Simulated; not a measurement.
# SiMo6: one candidate of a structure search

Where does this trial cell of SiMo6 go when cell and atoms are let free?

Computed with an electronic-structure code (DFT PBE, scalar-relativistic, plane waves, PAW, unless a step's input says otherwise).

## 1. The structure to begin with

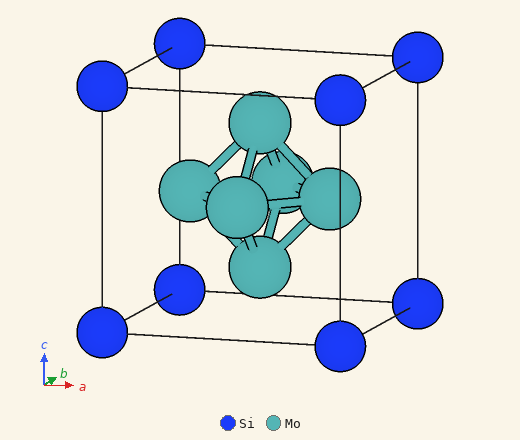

The starting structure, seen slightly off an axis (silicon blue, molybdenum teal). Atoms on the faces are drawn again on the opposite ones.

Coordinates:

```cif
data_structure
_symmetry_space_group_name_H-M 'Pm-3m'
_symmetry_Int_Tables_number 221
_cell_length_a 4.9065
_cell_length_b 4.9065
_cell_length_c 4.9065
_cell_angle_alpha 90.000
_cell_angle_beta 90.000
_cell_angle_gamma 90.000
_cell_volume 118.12
loop_
_atom_site_label
_atom_site_type_symbol
_atom_site_symmetry_multiplicity
_atom_site_Wyckoff_symbol
_atom_site_fract_x
_atom_site_fract_y
_atom_site_fract_z
_atom_site_occupancy
Si1 Si 1 a 0.00000 0.00000 0.00000 1
Mo1 Mo 6 f 0.50000 0.50000 0.20700 1
```

Recipe of the guess: species swapped into a database cell of SrB6 (Pm-3m, No. 221), with Si on the Sr sites and Mo on the B sites. The dimensions are guesses.

## 2. Probe: one point on a coarse mesh

The input, input.yaml:

```yaml
crystal:
  lattice:
    - [4.9065277, 0.0, 0.0]
    - [0.0, 4.9065277, 0.0]
    - [0.0, 0.0, 4.9065277]
  atoms:
    - { symbol: Si, position: [0.0, 0.0, 0.0] }
    - { symbol: Mo, position: [0.5, 0.5, 0.207] }
    - { symbol: Mo, position: [0.5, 0.5, 0.793] }
    - { symbol: Mo, position: [0.207, 0.5, 0.5] }
    - { symbol: Mo, position: [0.793, 0.5, 0.5] }
    - { symbol: Mo, position: [0.5, 0.207, 0.5] }
    - { symbol: Mo, position: [0.5, 0.793, 0.5] }
basis:
  ecutwfc: 420
kpoints:
  mp_grid: { grid: [4, 4, 4] }
hamiltonian:
  xc: pbe
scf:
  occupations: { method: gaussian, width: 0.1 }
  lower_state_search: "off"
output:
  forces: true
  stress: true
  eigenvalues: true
```

Command:

```bash
$ dft run input.yaml --threads 1 --pin off --max-ram 2048MiB --backend cpu --events-out ev --progress --plain --runs-dir out
```

Log, cut to the lines that bear on the results:

```text
[...]
SCF converged after 8 iterations
Free energy (F): -30322.440413 eV
[...]
E sigma→0 (E₀):  -30322.422189 eV
Entropy (-TS):   -0.036448 eV (-5.207 meV/atom)
Fermi energy:    16.929559 eV
[...]
--- Forces (eV/Å), atoms counted from 1 ---
  atom   1  Si     0.00000000    -0.00000000    -0.00000000
  atom   2  Mo    -0.00000000    -0.00000000   -24.59575136
  atom   3  Mo    -0.00000000    -0.00000000    24.59575136
  atom   4  Mo   -24.59575136     0.00000000     0.00000000
  atom   5  Mo    24.59575136    -0.00000000     0.00000000
  atom   6  Mo    -0.00000000   -24.59575136     0.00000000
  atom   7  Mo     0.00000000    24.59575136     0.00000000
[...]
--- Stress (GPa, compression-positive) ---
      164.344843      -0.000000       0.000000
        0.000000     164.344843       0.000000
        0.000000       0.000000     164.344843
  P = ⅓ Tr σ = 164.3448 GPa (1643.448 kbar)
--- Band table (eV; the first three rows and the last of 10) ---
[...]
```

Run time: 4.7 s. Hardware: 1 thread of Arm Neoverse V1, shared host; peak memory 0.36 GiB.

The probe gives pressure 164.3 GPa, largest force 24.60 eV/Å, gap on this mesh none (metal). A cheap, loose relaxation comes first.

(Part 1 of 3 ends here.)
